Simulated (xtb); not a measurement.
# GFN1-xTB run of C2H3BClP (SMILES C#CB(P)Cl)

Wanted: an optimisation with harmonic vibrations of C2H3BClP. 

The results are computed with xtb 6.7.1.

15 further runs of the same task are left out: 15 set aside as unsound or not needed.

**1. The molecule**

C2H3BClP has 8 atoms, charge 0, and is taken as a singlet. As SMILES, `C#CB(P)Cl`. Geometry: relaxed at GFN2-xTB. This is one conformer, not always the lowest. The run starts from this shape.

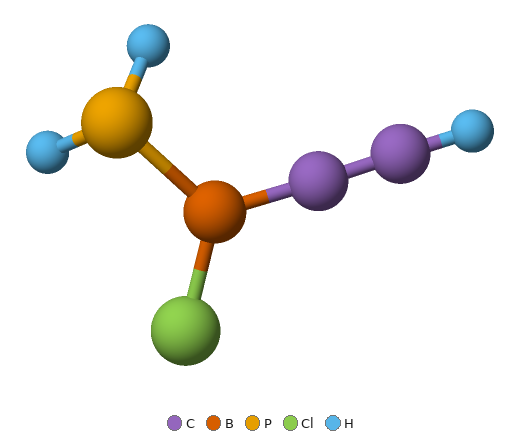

The structure, seen from a chosen angle (carbon purple, boron orange, phosphorus amber, chlorine green, hydrogen blue).

**2. An optimisation with harmonic vibrations at GFN1-xTB**

input.inp

```
$chrg 0
$spin 0
$end
```

struc.xyz

```xyz
8
start
C     -0.655610     1.610600     1.452730
C     -0.110990     0.963420     0.593110
B      0.526510     0.121510    -0.479000
P      0.501950    -1.780340    -0.369300
Cl     1.415930     0.876910    -1.735980
H     -1.118960     2.187100     2.200530
H      0.251020    -2.046920    -1.702960
H     -0.809850    -1.932280     0.040880
```

The run is started by

```bash
$ xtb struc.xyz -I input.inp --gfn 1 --ohess vtight > out.txt
```

Output:

```text
* xtb version 6.7.1
   ID    Z sym.   atoms
    1    6 C      1, 2
    2    5 B      3
    3   15 P      4
    4   17 Cl     5
    5    1 H      6-8

           -------------------------------------------------
          |                Calculation Setup                |
           -------------------------------------------------

          program call               : xtb struc.xyz -I input.inp --gfn 1 --ohess vtight
          coordinate file            : struc.xyz
          omp threads                :                     1

           -------------------------------------------------
          |                 G F N 1 - x T B                 |
           -------------------------------------------------

      * Hamiltonian:
        H0-scaling (s, p, d)           1.850000    2.250000    2.000000
        zeta-weighting                 0.000000
      * Dispersion:
        s8                             2.400000
        a1                             0.630000
        a2                             5.000000
        s9                             0.000000
      * Repulsion:
        kExp                           1.500000
        rExp                           1.000000
      * Coulomb:
        alpha                          2.000000
        third order                    atomic
        anisotropic                    false
      * Halogen bond correction:
        rad-scale                      1.300000
        damping                        0.440000

          ...................................................
          :                      SETUP                      :
          :.................................................:
          :  # basis functions                  38          :
          :  # atomic orbitals                  36          :
          :  # shells                           18          :
          :  # electrons                        26          :
          :  # halogen bonds                     1          :
          :  max. iterations                   250          :
          :  Hamiltonian                  GFN1-xTB          :
          :  restarted?                      false          :
          :  GBSA solvation                  false          :
          :  PC potential                    false          :
          :  electronic temp.          300.0000000     K    :
          :  accuracy                    1.0000000          :
          :  -> integral cutoff          0.2500000E+02      :
          :  -> integral neglect         0.1000000E-07      :
          :  -> SCF convergence          0.1000000E-05 Eh   :
          :  -> wf. convergence          0.2000000E-04 e    :
          :  Broyden damping             0.4000000          :
          :  net charge                          0          :
          :  unpaired electrons                  0          :
          ...................................................

 iter      E             dE          RMSdq      gap      omega  full diag
   1    -14.2718722 -0.142719E+02  0.800E+00    3.47       0.0  T
   2    -14.2908280 -0.189558E-01  0.482E+00    3.13       1.0  T
   3    -14.2885433  0.228466E-02  0.115E+00    3.00       1.0  T
[... 7 lines of this table left out ...]
  11    -14.2927493 -0.318501E-11  0.763E-05    3.04     463.6  T

   *** convergence criteria satisfied after 11 iterations ***

         #    Occupation            Energy/Eh            Energy/eV
      -------------------------------------------------------------
         1        2.0000           -0.9151748             -24.9032
       ...           ...                  ...                  ...
         7        2.0000           -0.5033347             -13.6964
         8        2.0000           -0.4951620             -13.4740
         9        2.0000           -0.4920771             -13.3901
[... 8 lines of this table left out ...]
        18                         -0.1475804              -4.0159
       ...                                ...                  ...
        36                          1.3916405              37.8685
      -------------------------------------------------------------
                  HL-Gap            0.1117159 Eh            3.0399 eV
             Fermi-level           -0.3519798 Eh           -9.5779 eV

 SCC (total)                   0 d,  0 h,  0 min,  0.011 sec
 SCC setup                      ...        0 min,  0.000 sec (  1.182%)
 Dispersion                     ...        0 min,  0.000 sec (  0.501%)
 classical contributions        ...        0 min,  0.000 sec (  0.162%)
 integral evaluation            ...        0 min,  0.002 sec ( 22.105%)
 iterations                     ...        0 min,  0.004 sec ( 37.071%)
 molecular gradient             ...        0 min,  0.004 sec ( 37.064%)
 printout                       ...        0 min,  0.000 sec (  1.774%)

[... 3 lines left out ...]
         :: total energy             -14.096917178695 Eh    ::
[... 31 lines left out ...]
          :   energy convergence         0.1000000E-06 Eh   :
          :   grad. convergence          0.2000000E-03 Eh/α :
[... 26 lines left out ...]
 * total energy  :   -14.0969172 Eh     change       -0.3856648E-10 Eh
[... 16 lines left out ...]
 * total energy  :   -14.0975337 Eh     change       -0.6165388E-03 Eh
[... 16 lines left out ...]
 * total energy  :   -14.0977939 Eh     change       -0.2602247E-03 Eh
[... 18 lines left out ...]
 * total energy  :   -14.0976076 Eh     change        0.1863321E-03 Eh
[... 16 lines left out ...]
 * total energy  :   -14.0979088 Eh     change       -0.3011780E-03 Eh
[... 16 lines left out ...]
 * total energy  :   -14.0981277 Eh     change       -0.2189183E-03 Eh
[... 18 lines left out ...]
 * total energy  :   -14.0981391 Eh     change       -0.1143998E-04 Eh
[... 16 lines left out ...]
 * total energy  :   -14.0981461 Eh     change       -0.6961340E-05 Eh
[... 16 lines left out ...]
 * total energy  :   -14.0981481 Eh     change       -0.1963411E-05 Eh
[... 15 lines left out ...]
 * total energy  :   -14.0981497 Eh     change       -0.1637236E-05 Eh
[... 15 lines left out ...]
 * total energy  :   -14.0981504 Eh     change       -0.6883246E-06 Eh
[... 16 lines left out ...]
 * total energy  :   -14.0981506 Eh     change       -0.2493162E-06 Eh
[... 14 lines left out ...]
 * total energy  :   -14.0981507 Eh     change       -0.6450942E-07 Eh
[... 4 lines left out ...]
   *** GEOMETRY OPTIMIZATION CONVERGED AFTER 13 ITERATIONS ***
[... 2 lines left out ...]
 total energy gain   :        -0.0012335 Eh       -0.7741 kcal/mol
[... 15 lines left out ...]
 final structure:
[... 31 lines left out ...]
          |                Final Singlepoint                |
[... 19 lines left out ...]
          :  -> SCF convergence          0.1000000E-05 Eh   :
          :  -> wf. convergence          0.2000000E-04 e    :
[... 10 lines left out ...]
   *** convergence criteria satisfied after 3 iterations ***
[... 28 lines left out ...]
         :: total energy             -14.098150710523 Eh    ::
[... 22 lines left out ...]
writing file <hessian>, containing the non-mass-weighted Hessian matrix in atomic units (Eₕ/Bohr²).
[... 48 lines left out ...]
 dipole moment from electron density (au)
     X       Y       Z
  -0.6837  -0.0635   0.2853  total (Debye):    1.890

           -------------------------------------------------
          |                Geometry Summary                 |
           -------------------------------------------------

      molecular mass/u    :      104.2830217
   center of mass at/Å    :        0.5754548       0.0576738      -0.5080561
  moments of inertia/u·Å² :        0.1724034E+03   0.1940352E+03   0.3631395E+03
rotational constants/cm⁻¹ :        0.9778018E-01   0.8687927E-01   0.4642191E-01

 * 5 selected distances

     #   Z          #   Z                                           value/Å
     1   6          2   6                                         1.2075475 (min)
     3   5          4  15                                         1.9139667 (max)
     3   5          5  17                                         1.7599821
     4  15          7   1                                         1.3900107
     4  15          8   1                                         1.3918472

 * 4 distinct bonds (by element types)

   Z      Z             #   av. dist./Å        max./Å        min./Å
   6 C    6 C           1     1.2075475     1.2075475     1.2075475
   1 H   15 P           2     1.3909290     1.3918472     1.3900107
   5 B   15 P           1     1.9139667     1.9139667     1.9139667
   5 B   17 Cl          1     1.7599821     1.7599821     1.7599821

           -------------------------------------------------
          |               Frequency Printout                |
           -------------------------------------------------
Molecule has no symmetry elements
It seems to be the C1 point group
 projected vibrational frequencies (cm⁻¹)
eigval :       -0.00    -0.00    -0.00    -0.00     0.00     0.00
eigval :      105.89   142.67   171.12   183.57   377.77   415.48
eigval :      469.92   660.04   698.00   750.25   764.47   904.66
eigval :     1057.63  1164.09  2198.29  2304.00  2360.98  3349.33
 reduced masses (amu)
    1:      7.15    2:      9.02    3:      7.12    4:     18.14    5:     18.34    6:     11.26
    7:      5.52    8:      1.24    9:      7.98   10:      3.08   11:      6.79   12:      6.55
   13:      8.88   14:      1.21   15:      1.24   16:      1.25   17:      1.26   18:      5.94
   19:      6.60   20:      1.06   21:      6.04   22:      1.03   23:      1.04   24:      1.15
 IR intensities (km·mol⁻¹)
    1:      0.56    2:      0.01    3:      0.45    4:      0.20    5:      0.13    6:      0.03
    7:      0.06    8:      7.77    9:      1.33   10:      2.65   11:     14.71   12:     27.62
   13:      8.42   14:     13.89   15:     13.57   16:     48.66   17:     16.64   18:    227.56
   19:    150.44   20:     70.12   21:     52.17   22:    348.18   23:    477.69   24:      0.96
 Raman intensities (Ä⁴*amu⁻¹)
    1:      0.00    2:      0.00    3:      0.00    4:      0.00    5:      0.00    6:      0.00
    7:      0.00    8:      0.00    9:      0.00   10:      0.00   11:      0.00   12:      0.00
   13:      0.00   14:      0.00   15:      0.00   16:      0.00   17:      0.00   18:      0.00
   19:      0.00   20:      0.00   21:      0.00   22:      0.00   23:      0.00   24:      0.00
 output can be read by thermo (or use thermo option).
 writing <g98.out> molden fake output.
 recommended (thermochemical) frequency scaling factor: 1.0
           -------------------------------------------------
          |             Thermodynamic Functions             |
           -------------------------------------------------

c1  symmetry found (for desy threshold:  0.10E+00) used in thermo

          ...................................................
          :                      SETUP                      :
          :.................................................:
          :  # frequencies                          18      :
          :  # imaginary freq.                       0      :
          :  linear?                             false      :
          :  only rotor calc.                    false      :
          :  symmetry                               c1      :
          :  rotational number                       1      :
          :  scaling factor                  1.0000000      :
          :  rotor cutoff                   50.0000000 cm⁻¹ :
          :  imag. cutoff                  -20.0000000 cm⁻¹ :
          :.................................................:

    mode    ω/cm⁻¹     T·S(HO)/kcal·mol⁻¹    T·S(FR)/kcal·mol⁻¹   T·S(vib)
   ------------------------------------------------------------------------
       1    105.89    -0.99666 ( 95.27%)    -0.83405 (  4.73%)    -0.98896
       2    142.67    -0.82521 ( 98.51%)    -0.74580 (  1.49%)    -0.82403
       3    171.12    -0.72247 ( 99.28%)    -0.69196 (  0.72%)    -0.72225
       4    183.57    -0.68329 ( 99.45%)    -0.67115 (  0.55%)    -0.68323
   ------------------------------------------------------------------------

   temp. (K)  partition function   enthalpy   heat capacity  entropy
                                   cal/mol     cal/K/mol   cal/K/mol   J/K/mol
 298.15  VIB   27.2                 2495.222     16.038     14.904
         ROT  0.266E+06              888.727      2.981     27.805
         INT  0.725E+07             3383.949     19.019     42.710
         TR   0.326E+26             1481.212      4.968     39.843
         TOT                        4865.1617    23.9865    82.5528   345.4011

       T/K    H(0)-H(T)+PV         H(T)/Eh          T*S/Eh         G(T)/Eh
   ------------------------------------------------------------------------
    298.15    0.775313E-02    0.489382E-01    0.392235E-01    0.971465E-02
   ------------------------------------------------------------------------

         :::::::::::::::::::::::::::::::::::::::::::::::::::::
         ::                  THERMODYNAMIC                  ::
         :::::::::::::::::::::::::::::::::::::::::::::::::::::
         :: total free energy         -14.088436058294 Eh   ::
         ::.................................................::
         :: total energy              -14.098150710523 Eh   ::
         :: zero point energy           0.041185040947 Eh   ::
         :: G(RRHO) w/o ZPVE           -0.031470388718 Eh   ::
         :: G(RRHO) contrib.            0.009714652230 Eh   ::
         :::::::::::::::::::::::::::::::::::::::::::::::::::::

optimized geometry written to: xtbopt.xyz

           -------------------------------------------------
          | TOTAL ENERGY              -14.098150710523 Eh   |
          | TOTAL ENTHALPY            -14.049212540975 Eh   |
          | TOTAL FREE ENERGY         -14.088436058294 Eh   |
          | GRADIENT NORM               0.000059219192 Eh/α |
          | HOMO-LUMO GAP               3.077564308268 eV   |
           -------------------------------------------------

------------------------------------------------------------------------
------------------------------------------------------------------------
 total:
 * wall-time:     0 d,  0 h,  0 min,  0.561 sec
 *  cpu-time:     0 d,  0 h,  0 min,  0.558 sec
 * ratio c/w:     0.995 speedup
 SCF:
 * wall-time:     0 d,  0 h,  0 min,  0.011 sec
 *  cpu-time:     0 d,  0 h,  0 min,  0.011 sec
 * ratio c/w:     1.000 speedup
 ANC optimizer:
 * wall-time:     0 d,  0 h,  0 min,  0.122 sec
 *  cpu-time:     0 d,  0 h,  0 min,  0.120 sec
 * ratio c/w:     0.987 speedup
 analytical hessian:
 * wall-time:     0 d,  0 h,  0 min,  0.419 sec
 *  cpu-time:     0 d,  0 h,  0 min,  0.418 sec
 * ratio c/w:     0.997 speedup
```

Standard error:

```text
normal termination of xtb
```

It also wrote vibspectrum:

```text
$vibrational spectrum
#  mode     symmetry     wave number   IR intensity    selection rules
#                         cm**(-1)      (km*mol⁻¹)        IR
     1                      -0.00         0.00000          -
     2                      -0.00         0.00000          -
     3                      -0.00         0.00000          -
     4                      -0.00         0.00000          -
     5                       0.00         0.00000          -
     6                       0.00         0.00000          -
     7        a            105.89         0.06111         YES
     8        a            142.67         7.77379         YES
     9        a            171.12         1.32594         YES
    10        a            183.57         2.65041         YES
    11        a            377.77        14.71406         YES
    12        a            415.48        27.62052         YES
    13        a            469.92         8.42037         YES
    14        a            660.04        13.89246         YES
    15        a            698.00        13.56958         YES
    16        a            750.25        48.65827         YES
    17        a            764.47        16.63552         YES
    18        a            904.66       227.56401         YES
    19        a           1057.63       150.44298         YES
    20        a           1164.09        70.11547         YES
    21        a           2198.29        52.17313         YES
    22        a           2304.00       348.17663         YES
    23        a           2360.98       477.68887         YES
    24        a           3349.33         0.95632         YES
$end
```

It also wrote xtbopt.xyz:

```text
8
 energy: -14.098150710523 gnorm: 0.000059219067 xtb: 6.7.1 (unknown-commit)
C           -0.64793414336850        1.62651658320793        1.46379134405872
C           -0.11811936392224        0.97919054420101        0.59290906414868
B            0.49078665779556        0.10540972941903       -0.47461241196066
P            0.50688493943359       -1.80394410548068       -0.34279182900018
Cl           1.40625477992597        0.88162760048492       -1.76183433468117
H           -1.10353534486015        2.20497323821438        2.22578188363442
H            0.30223118553219       -2.04855179043264       -1.69571956082508
H           -0.83656871050152       -1.94522179959647       -0.00751415537477
```

It took 0.58 s on 1 thread of Arm Neoverse N1, shared host.

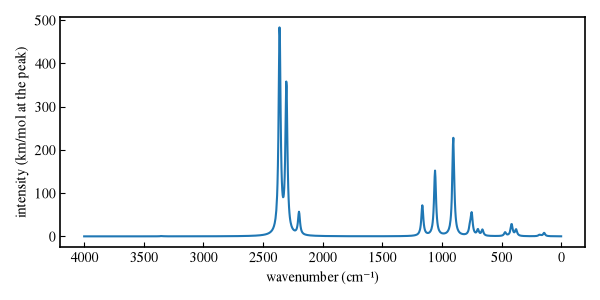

Harmonic infrared spectrum, unscaled, lines broadened by 10 cm⁻¹.

**3. Results**

At GFN1-xTB:

| quantity | value |
| --- | --- |
| total energy at the end | -14.09815 Eh |
| dipole moment | 1.89 D |
| HOMO energy | -11.26 eV |
| LUMO energy | -8.18 eV |
| HOMO–LUMO gap | 3.08 eV |
| dispersion energy | -8.62 kJ/mol |
| lowest harmonic wavenumber | 106 cm⁻¹ |
| highest harmonic wavenumber | 3349 cm⁻¹ |
| zero-point energy | 108.1 kJ/mol |

**Reading.** At the final geometry: Bond lengths: C1–C2 1.208 Å, C2–B3 1.508 Å, B3–P4 1.914 Å, B3–Cl5 1.760 Å, C1–H6 1.060 Å, P4–H7 1.390 Å, P4–H8 1.392 Å. Angles: C1–C2–B3 176.7°, C2–B3–P4 122.2°, C2–B3–Cl5 118.2°, P4–B3–Cl5 119.1°, C2–C1–H6 179.2°, B3–P4–H7 96.2°, B3–P4–H8 96.3°, H7–P4–H8 94.3°. All 18 modes are real, so the shape is a minimum at this level.
